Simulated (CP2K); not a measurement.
# C 1s spectrum of thietane

Thietane (C₃H₆S) as a free molecule: its C 1s excitations, computed by linear-response time-dependent DFT in CP2K (PBE with 45 % exact exchange, aug-cc-pVDZ basis) at a relaxed geometry; the core level is corrected by the GW2X method. Each line is drawn as a Gaussian of 0.4 eV full width. Dashed lines mark the ionisation thresholds.

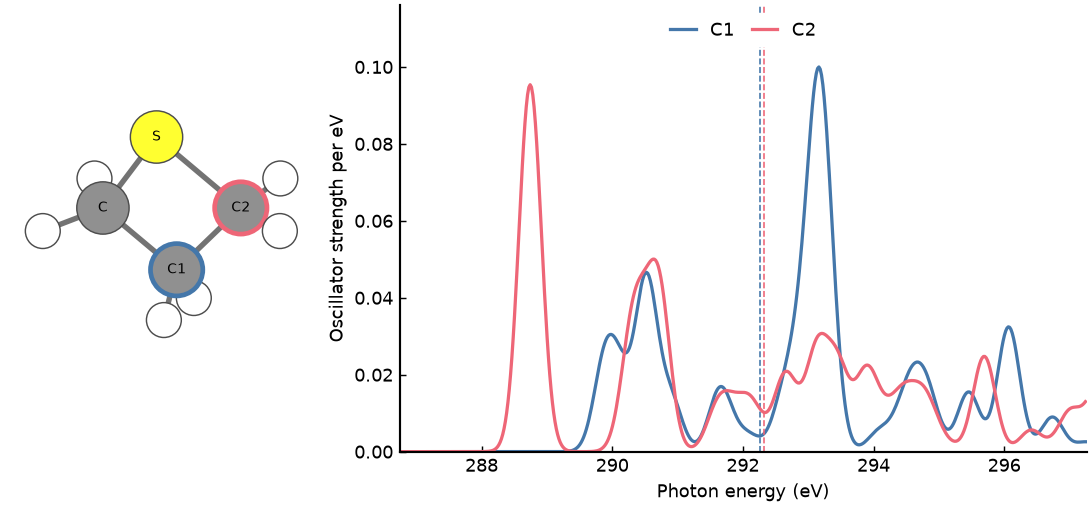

The first maxima lie at 288.7 eV for C2 (bonded to C, S and two H) and 290.0 eV for C1 (bonded to two C and two H). Their ionisation energies agree to within 0.1 eV. C2 stands for two atoms with the same bonds; the curves are for one atom. C 1s lines computed in this way lie anywhere from about right to 2.5 eV too high, depending on the molecule; vibrations are left out. Above the threshold the continuum is cut into single lines by the finite basis, so their positions mean little.

Cost of the run (CP2K, core-level spectrum, PBEh(45%), all-electron, C3H6S, 10 atoms, basis aug-cc-pVDZ): 19 s of wall time on 2 threads of Arm Neoverse V2, shared host.
